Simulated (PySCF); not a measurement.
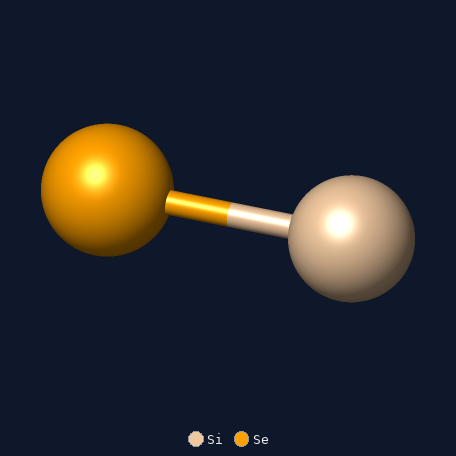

The picture comes from a calculation with PySCF.

Identify the structure.

The molecule is SiSe. This geometry has C∞v symmetry.

The PBE0-D3(BJ)/def2-SVP geometry optimisation behind this (2 atoms in its input) took 6 s on one thread of Arm Neoverse N1, with a peak memory of 0.26 GiB. The host was shared with other jobs, which can slow a run.
